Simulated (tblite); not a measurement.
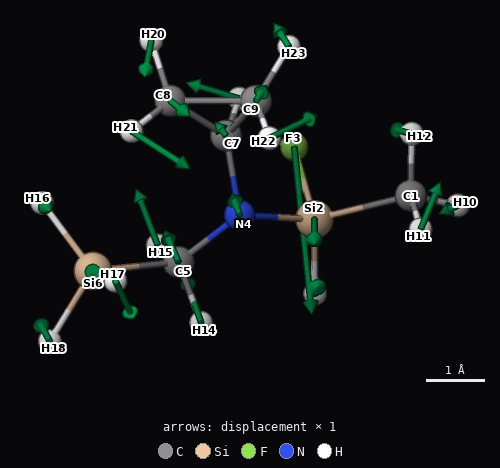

This is a relaxation of C5H14FNSi2. The starting structure is drawn; green arrows show the displacements, at their true length. The two geometries are superimposed by the best rigid fit.

A ball-and-stick model, seen at a tilt.

Computed with GFN2-xTB geometry optimisation, gas phase (tblite 0.8.0). 

### What did the optimiser do to the structure, and how much energy did it gain?

After 181 geometry steps the energy has fallen by 27.4 kcal/mol. The largest move after the best rigid fit is that of the F atom, 3.12 Å. By element the largest moves are F 3.12 Å, H 3.02 Å, Si 1.17 Å, C 0.85 Å, N 0.65 Å. Near-neighbour distances that change, for instance: N–Si 1.812 → 1.714 Å, F–Si 1.675 → 1.619 Å, C–Si 1.858 → 1.910 Å, C–H 1.127 → 1.079 Å. Bond angles that change, for instance: Si–N–C 104.9° → 123.5°, Si–N–C 106.1° → 120.9°, F–Si–H 112.5° → 101.6°. Among other motions, torsion angles change about C–Si by about 65°.

The GFN2-xTB geometry optimisation behind this (23 atoms in its input) needed 3.4 s (wall time) on one thread of Arm Neoverse N1, with a peak memory of 0.18 GiB. The host was shared with other jobs, which can slow a run.
